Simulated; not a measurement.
## Quasiparticle gap of PtS2 (1T monolayer)

Wanted: the fundamental gap of PtS2 (1T monolayer) with a many-body correction, and what it costs.

Program: an electronic-structure code. Level of theory: PBE, then G0W0 on it, plane waves, PAW. Results are calculated unless marked as measured.

**1. The starting structure**

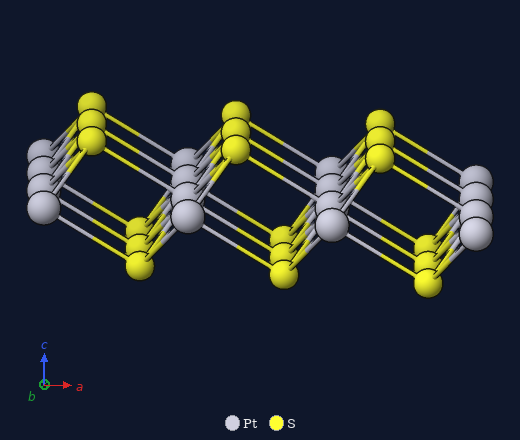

The cell as given, nearly edge on (platinum light grey, sulfur yellow). 3×3×1 cells are drawn. Some periodic images of atoms are drawn too.

The cell holds 3 atoms: 1 Pt and 2 S. Cell: a = 3.541 Å, b = 3.541 Å, c = 28.200 Å, α = 90.0°, β = 90.0°, γ = 120.0°. Vacuum lies along c.

The structure was relaxed with PBE-D3(BJ). The runs that relaxed it are not among those shown. Spin-orbit coupling is left out unless a step names it. The default PAW set here is soft_2. Its files were made with PBE. The Coulomb interaction is cut off across the vacuum.

**2. The PBE band structure**

Levels along a band path, at the cheap level, show where the edges lie and whether the meshes to come will hold them.

This step: DFT, PBE, plane waves, PAW.

input.yaml

```yaml
crystal:
  lattice:
    - [3.5414133322, 0.0, 0.0]
    - [-1.7707066661, 3.066953911, 0.0]
    - [0.0, 0.0, 28.2]
  atoms:
    - { symbol: Pt, position: [0.0, 0.0, 0.5] }
    - { symbol: S, position: [0.3333333333, 0.6666666667, 0.5440360165] }
    - { symbol: S, position: [0.6666666667, 0.3333333333, 0.4559639835] }
  periodic: [true, true, false]
kpoints:
  mp_grid: { grid: [6, 6, 1] }
  band_path:
    path:
      - [0, 0, 0]
      - [0.5, 0, 0]
      - [0.3333333333333, 0.3333333333333, 0]
      - [0, 0, 0]
    npoints: 10
hamiltonian:
  xc: pbe
scf:
  occupations: { method: fermi_dirac, width: 0.02 }
  n_extra_bands: 5
output:
  eigenvalues: true
  write_density: true
  write_potential: true
  elf: true
  volumetric_format: npy
```

Started as:

```bash
dft run input.yaml --threads 4 --pin off --max-ram 17510MiB --backend cpu --events-out ev --progress --plain --runs-dir out
```

Numbers of over 12 decimals in the logs are rounded to 6 here.

Log:

```text
scf.n_extra_bands = 5 over 15 filled bands (N_el = 30.0): the run solves 20 bands
Engine: dft, aarch64-unknown-linux-gnu
Pseudopotentials: kind: paw
Pseudopotential: Pt, paw, valence charge 18, recommended cutoff 420 eV (normal), Pt.paw
Pseudopotential: S, paw, valence charge 6, recommended cutoff 420 eV (normal), S.paw
Functional definition: PBE
  parameter kappa = 0.804
  parameter beta = 0.066725
  exchange = pbe_x(kappa = kappa, mu = beta*pi^2/3)
  correlation = pbe_c(beta = beta)
Crystal: 3 atoms, lattice volume = 306.290 Å³
Basis set: ecut = 420 eV, 5945 PW (Γ)
Bands: 20, of which v1, the nominal top of the filled ones, is band 15 counted from 1 (14 counted from 0)
Symmetry: 12 space group operations
Space group: P-3m1 (ITA 164), of the structure as read, at distance tolerance 6.7e-5 Å
k-points: 7 of 36
Non-local potential: Pt, projectors of the file, l = 0: 3, l = 1: 2, l = 2: 2, l = 3: 1
Non-local potential: S, projectors of the file, l = 0: 2, l = 1: 2, l = 2: 2
PAW form: soft (Blöchl's): semilocal exchange-correlation on the pseudo side does not see the compensation charge
PAW one-centre angular grid: Pt, 590 points (default); XC on 64 Gauss nodes
PAW one-centre angular grid: S, 110 points (default); XC on 64 Gauss nodes
Initial density: superposition of atomic densities (neutral atoms: chi_scale 0, normalization atom), corrected by the library's trained network
Initial wavefunctions: pseudopotential atomic-orbital guess
Functional: x = pbe(κ = 0.804, μ = 0.219515), c = pbe(β = 0.066725)
SCF iter   1: F=—  HF=-14328.245941 eV  |F-HF|=—  |Δ(HF+E_count)|=         —  Δρ=1.20e-3  dr2=3.50e-3  ethr=1.77e-3  ⟨swp⟩=14.9  Hψ=1332  notcnv=0
preconditioner: auto → none  [insulator: Δε(μ)=2.086 eV  Ē_g=9.986 eV  σ=0.020 eV  W_gap=1.00  n_scr=16 (ndim 8)  ℏωp=10.0 eV  f_vac=0.779  D(μ)=0.00/eV (n_scr^D=0)  ε∞_Penn≈2.0]
SCF iter   2: F=—  HF=-14328.246205 eV  |F-HF|=—  |Δ(HF+E_count)|=   2.64e-4  Δρ=7.59e-4  dr2=1.96e-3  ethr=1.17e-5  ⟨swp⟩=4.6  Hψ=454  notcnv=0  defer=7
SCF iter   3: F=—  HF=-14328.246298 eV  |F-HF|=—  |Δ(HF+E_count)|=   9.31e-5  Δρ=4.91e-4  dr2=1.14e-3  ethr=6.53e-6  ⟨swp⟩=3.1  Hψ=290  notcnv=0  defer=7
SCF iter   4: F=—  HF=-14328.246259 eV  |F-HF|=—  |Δ(HF+E_count)|=   3.99e-5  Δρ=1.51e-4  dr2=3.27e-5  ethr=3.79e-6  ⟨swp⟩=2.9  Hψ=209  notcnv=0  defer=7
SCF iter   5: F=—  HF=-14328.246433 eV  |F-HF|=—  |Δ(HF+E_count)|=   1.75e-4  Δρ=3.80e-5  dr2=1.35e-6  ethr=1.09e-7  ⟨swp⟩=3.6  Hψ=327  notcnv=0  defer=7
SCF iter   6: F=—  HF=-14328.246439 eV  |F-HF|=—  |Δ(HF+E_count)|=   5.30e-6  Δρ=1.10e-5  dr2=3.59e-7  ethr=4.51e-9  ⟨swp⟩=3.1  Hψ=302  notcnv=0  defer=7
SCF iter   7: F=-14328.246439 eV  HF=-14328.246439 eV  |F-HF|=3.55e-8  |Δ(HF+E_count)|=   3.03e-8  Δρ=3.48e-6  dr2=4.23e-8  ethr=3.33e-10  ⟨swp⟩=12.7  Hψ=570  notcnv=0
SCF 1 converged in 7 iterations: F = -14328.246439 eV  dr2 = 4.23e-8
  greatest PAW one-centre occupation: 1.000 electrons in one spin orbital (limit 2), on the Pt atom at site 0 (counted from 0), in its partial waves of l = 0
NSCF: frozen V_eff on 31 k-points
WARN: The output density's exchange-correlation potential varies sharply where the density is thin. Do not read a vacuum level from v_tot or v_xc, or from such a field of the output density. On a cell that repeats whose density bears no net charge and no dipole along the vacuum's axis use v_es (v_loc + v_h of the components); under efield.dipole_correction with no amplitude use v_es + v_field, which holds any externa [...]
SCF converged after 7 iterations
Free energy (F): -14328.246439 eV
Harris-Foulkes:  -14328.246439 eV  (|F-HF|=3.55e-8)
Internal energy: -14328.246439 eV  (E = F + TS)
E sigma→0 (E₀):  -14328.246439 eV
Fermi energy:    -5.318832 eV
--- Per-component energies (eV) ---
  E_band       = -807.758741
  E_kinetic    = 849.620008
  E_local      = -47256.722164  (includes V_loc(G=0)·N_el)
  E_nonlocal   = 255.114197
  E_hartree    = 23059.524190
  E_xc         = -455.602127
  E_vxc        = -477.173239  (∫ρ·V_xc dr)
  E_paw        = -10653.850784  (= ΣΔE_a)
  E_vpaw       = -297.628611  (= ΣTr[D̂ρ^β])
  E_aug_tail   = 0.000193  (compensation charges beyond the density's cutoff)
  E_ewald      = 19873.670048
  E_smearing   = -0.000000  (= −TS)
  E_closure    = -0.000000  (closes the sum)
  Σ components = -14328.246439   (vs F -14328.246439, Δ=0.00e0)
--- Band table (eV; the first three rows and the last of 7) ---
  k-point 0: bands = [... 11 lower, -7.1732, -7.0611, -6.5935, -6.5935, -3.1058, -3.1058, -0.9144 (-0.9148°), -0.5601, ... 1 higher]
  k-point 1: bands = [... 11 lower, -8.0824, -6.6567, -6.5251, -6.3704, -4.2806, -3.4435, -0.2274 (-0.2288°), -0.0362, ... 1 higher]
  k-point 2: bands = [... 11 lower, -8.4692, -7.5315, -7.1655, -6.7920, -4.1520, -3.4839, -0.6156, 1.0071, ... 1 higher]
  k-point 6: bands = [... 11 lower, -8.8153, -8.6512, -7.0475, -7.0475, -4.1747, -4.1747, 0.5244, 2.6053, ... 1 higher]
  ° read free of the cell's end (the report's vacuum.weakly_bound_levels)
```

It took 2.8 s on 4 threads of Arm Neoverse V1, shared host; peak memory 0.52 GiB; 8.9 s of CPU time.

This step gave:

* filled bands: 15
* gap: 1.820 eV
* valence top at: k = (0.150, 0.000, 0.000)
* conduction bottom at: k = (0.250, 0.000, 0.000)
* least direct gap: 1.941 eV
* cell height: 28.20 Å
* thickness between outer atoms: 2.484 Å
* ionisation potential (top face): 6.361 eV
* electron affinity (top face): 4.541 eV

The gap is indirect, with the least direct gap 0.12 eV higher.

The electronic bands at the labelled points (eV, zero at the top of the highest nominally filled band):

| point | band 12 | band 13 | band 14 | band 15 | band 16 | band 17 | band 18 | band 19 |
| --- | --- | --- | --- | --- | --- | --- | --- | --- |
| Γ | -0.81 | -0.70 | -0.23 | -0.23 | 3.26 | 3.26 | 5.45 | 5.80 |
| M | -2.11 | -1.96 | -1.67 | -1.42 | 2.89 | 3.03 | 5.53 | 6.75 |
| K | -2.45 | -2.29 | -0.69 | -0.69 | 2.19 | 2.19 | 6.89 | 8.97 |
| Γ | -0.81 | -0.70 | -0.23 | -0.23 | 3.26 | 3.26 | 5.45 | 5.80 |

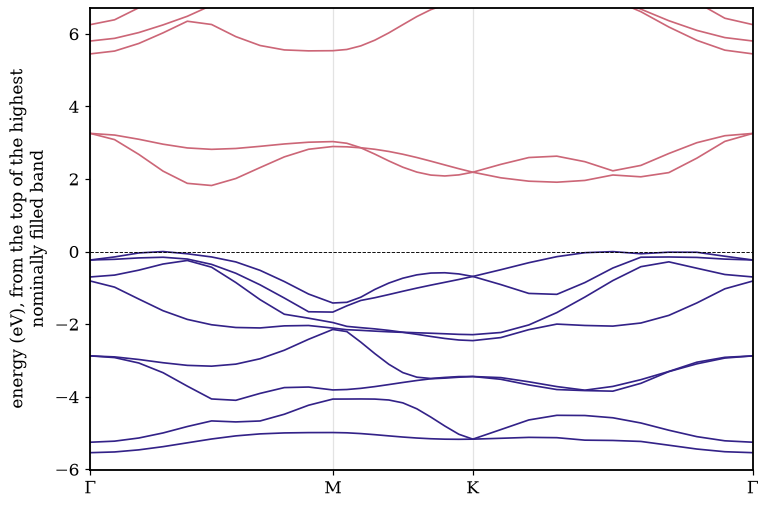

Electronic bands along the path; lines of filled and empty bands in two colours.

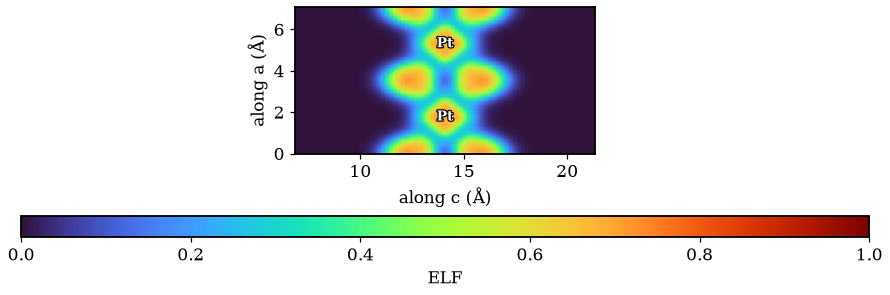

ELF in the ca plane at fractional y = 0.000, with atoms of Pt within 0.2 Å of it. It is the smooth field of the valence electrons, not physical close to the nuclei. The map starts off the cell's origin, so that atoms lie inside it. The far vacuum is left out of the map.

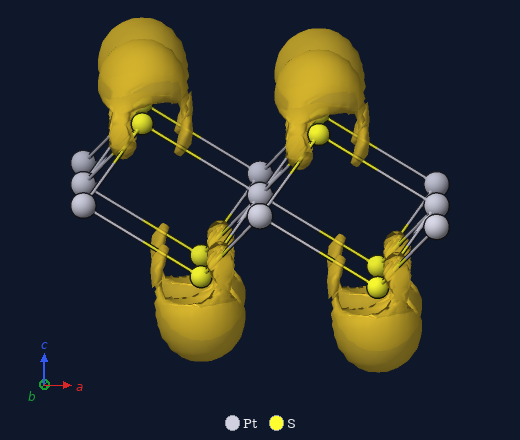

Surface of ELF = 0.85. 2×2×1 cells are drawn.

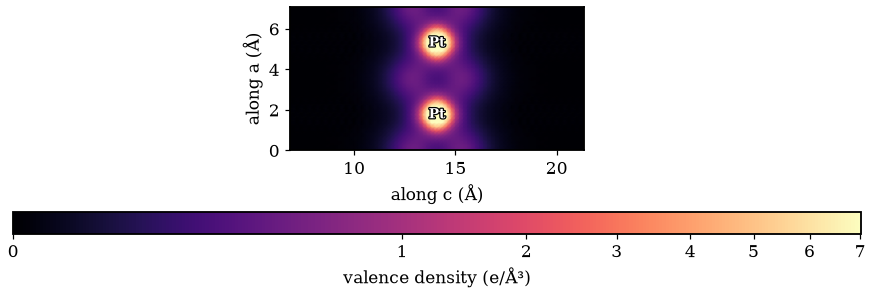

Valence density in the ca plane at fractional y = 0.000, with atoms of Pt within 0.2 Å of it. It is the smooth field of the valence electrons, not physical close to the nuclei. The map starts off the cell's origin, so that atoms lie inside it. The colour scale is stretched toward low values. The far vacuum is left out of the map.

**3. The quasiparticle correction**

Now the one-shot GW correction: screening in the RPA, then the self-energy of the levels asked for.

This step: G0W0 on PBE, plane waves, PAW.

input.yaml, the sections that differ from step 2:

```yaml
kpoints:
  mp_grid: { grid: [6, 6, 1] }
scf:
  occupations: { method: fixed }
  convergence: { dr2_threshold: 1.0e-10 }
gw:
  n_empty_bands: 283
  ecut_chi: 55.0
  qp_bands: [v2, c2]
  qp_kpoints: band_edges
  screening: { model: contour_deformation }
# crystal, hamiltonian: as in step 2
# output: removed
```

Log:

```text
[...]
Crystal: 3 atoms, lattice volume = 306.290 Å³
Basis set: ecut = 420 eV, 5945 PW (Γ)
Bands: 19, of which v1, the nominal top of the filled ones, is band 15 counted from 1 (14 counted from 0)
Symmetry: 12 space group operations
[...]
k-points: 7 of 36
[...]
SCF iter   1: F=—  HF=-14328.244903 eV  |F-HF|=—  |Δ(HF+E_count)|=         —  Δρ=1.19e-3  dr2=3.48e-3  ethr=1.77e-3  ⟨swp⟩=7.9  Hψ=874  notcnv=0  defer=13
[...]
SCF iter   8: F=-14328.246439 eV  HF=-14328.246439 eV  |F-HF|=3.27e-11  |Δ(HF+E_count)|=   1.03e-9  Δρ=2.42e-7  dr2=6.76e-11  ethr=1.00e-12  ⟨swp⟩=15.0  Hψ=1112  notcnv=0
SCF 1 converged in 8 iterations: F = -14328.246439 eV  dr2 = 6.76e-11
[...]
NSCF: frozen V_eff on 7 k-points
G₀W₀ screening: q 1/7
[... further progress lines ...]
SCF converged after 8 iterations
Free energy (F): -14328.246439 eV
[...]
Internal energy: -14328.246439 eV  (E = F + TS)
E sigma→0 (E₀):  -14328.246439 eV
Fermi energy:    -6.362947 eV
[...]
--- Band table (eV; the first three rows and the last of 7) ---
  k-point 0: bands = [... 11 lower, -7.1731, -7.0611, -6.5935, -6.5935, -3.1058, -3.1058, -0.9144, -0.5601]
  k-point 1: bands = [... 11 lower, -8.0823, -6.6567, -6.5250, -6.3704, -4.2805, -3.4435, -0.2273, -0.0362]
  k-point 2: bands = [... 11 lower, -8.4691, -7.5315, -7.1654, -6.7919, -4.1520, -3.4838, -0.6156, 1.0071]
  k-point 6: bands = [... 11 lower, -8.8152, -8.6512, -7.0474, -7.0474, -4.1747, -4.1747, 0.5244, 2.6054]
--- G₀W₀: contour deformation, 6 samples at zero and on the imaginary axis and 1 off it, 36 q-points, 283 empty bands' worth ---
  eigenvalues of the whole cell's RPA ε∞ on this k-mesh (on a slab, of 1 + 4πα/V) = 1.1519, 3.4696, 3.4696; static W/v taken at q = 0 is 0.503870
  gw.qp_kpoints: band_edges: 6 of 7 stored k-points solved, in 1 pass; an edge of the gap read off the rows below is read off those points alone
    valence top: of the k-points left out ik 3 came nearest to being solved in a further pass, in band 15 (counted from 1, as in the quasiparticle table): it holds the edge there only if its correction is more favourable than any solved in that band by at least 1.348 eV; those differ by 0.102 eV
    conduction bottom: of the k-points left out ik 3 came nearest to being solved in a further pass, in band 16 (counted from 1, as in the quasiparticle table): it holds the edge there only if its correction is more favourable than any solved in that band by at least 0.814 eV; those differ by 0.063 eV
    ik  band        ε_KS         Σx   Σc(E_QP)       V_xc       Z   E_QP_lin       E_QP  E_QP is
     0    14     -6.5935   -18.2928     1.7752   -16.3622  0.7179    -6.7496    -6.7489  root
     0    15     -6.5935   -18.2928     1.7752   -16.3622  0.7179    -6.7496    -6.7489  root
     0    16     -3.1058   -16.8861    -3.0973   -20.8476  0.6978    -2.1795    -2.2416  root
     0    17     -3.1058   -16.8861    -3.0973   -20.8476  0.6978    -2.1795    -2.2416  root
     1    14     -6.5250   -20.3722     2.1675   -18.0358  0.7202    -6.6948    -6.6939  root
     1    15     -6.3704   -23.1652     2.8290   -20.1057  0.7176    -6.6026    -6.6009  root
     1    16     -4.2805   -16.2363    -2.6403   -19.6776  0.7309    -3.4572    -3.4795  root
     1    17     -3.4435   -16.3765    -3.0699   -20.3299  0.7074    -2.5188    -2.5600  root
     2    14     -7.1654   -22.7295     2.8774   -19.6350  0.7127    -7.3841    -7.3825  root
     2    15     -6.7919   -22.1997     2.9169   -19.0254  0.7068    -7.0517    -7.0492  root
     2    16     -4.1520   -16.7782    -2.7674   -20.3620  0.7254    -3.3109    -3.3356  root
     2    17     -3.4838   -16.3779    -3.1477   -20.4144  0.7056    -2.5537    -2.5950  root
     4    14     -6.8149   -24.6125     3.3024   -21.0660  0.7095    -7.0611    -7.0590  root
     4    15     -6.3629   -20.7687     2.3987   -18.1472  0.7166    -6.5873    -6.5858  root
     4    16     -4.2518   -15.3916    -2.8236   -19.0198  0.7272    -3.4238    -3.4472  root
     4    17     -4.1367   -16.5923    -2.9033   -20.3449  0.7250    -3.2599    -3.2874  root
     5    14     -7.6222   -22.7172     3.3509   -19.0941  0.6894    -7.8980    -7.8943  root
     5    15     -6.7940   -23.4666     3.0402   -20.1881  0.7115    -7.0342    -7.0322  root
     5    16     -4.1827   -16.0050    -2.8158   -19.6329  0.7243    -3.3459    -3.3706  root
     5    17     -3.6547   -17.1639    -3.2379   -21.2894  0.7098    -2.7292    -2.7671  root
     6    14     -7.0474   -25.6555     3.6213   -21.7795  0.7058    -7.3045    -7.3021  root
     6    15     -7.0474   -25.6555     3.6213   -21.7795  0.7058    -7.3045    -7.3021  root
     6    16     -4.1747   -16.2263    -2.9963   -20.0620  0.7223    -3.3081    -3.3353  root
     6    17     -4.1747   -16.2263    -2.9963   -20.0620  0.7223    -3.3081    -3.3353  root
```

Elapsed: 56 s, on 4 threads; peak memory 1.6 GiB.

This step gave:

```yaml
bands_summed: 298
plane_waves_in_the_screening_matrix: 287
q_points_in_the_mesh: 36
g0w0_gap_on_the_mesh: 3.106 eV
k_of_the_valence_top: 0.1667, 0.1667, 0
k_of_the_conduction_bottom: 0, 0.1667, 0
starting_gap_on_the_mesh: 2.082 eV
z_at_the_valence_top: 0.7166
z_at_the_conduction_bottom: 0.7309
least_direct_g0w0_gap_on_the_computed_points: 3.121 eV
```

The gap on the mesh goes from 2.08 eV to 3.11 eV, a correction of +1.02 eV. Between the two edge states, bare exchange in place of the xc potential would open the gap by 6.06 eV, and correlation takes back 5.04 eV. The start differs from the 1.82 eV found before because this mesh misses an edge.

(Part 1 of 2 ends here.)

[Paths, hosts, dates, memory and timing lines, banners, echoed tables and standing remarks are left out of the program output.]

[Logs are printed without paths, hosts, clocks, repeated set-up lines and the standing remarks that a program may print on its own settings, such as how far it seeks lower states.]

[Runs of the session that timed out or met a known fault of the program may be left out.]

[Cells called generated may have been cut or substituted from an entry of the Crystallography Open Database or the Materials Project.]

[Hosts, paths, dates, database ids (printed as entryN), source tags and the programs' standing remarks are cut or masked in the printed files.]
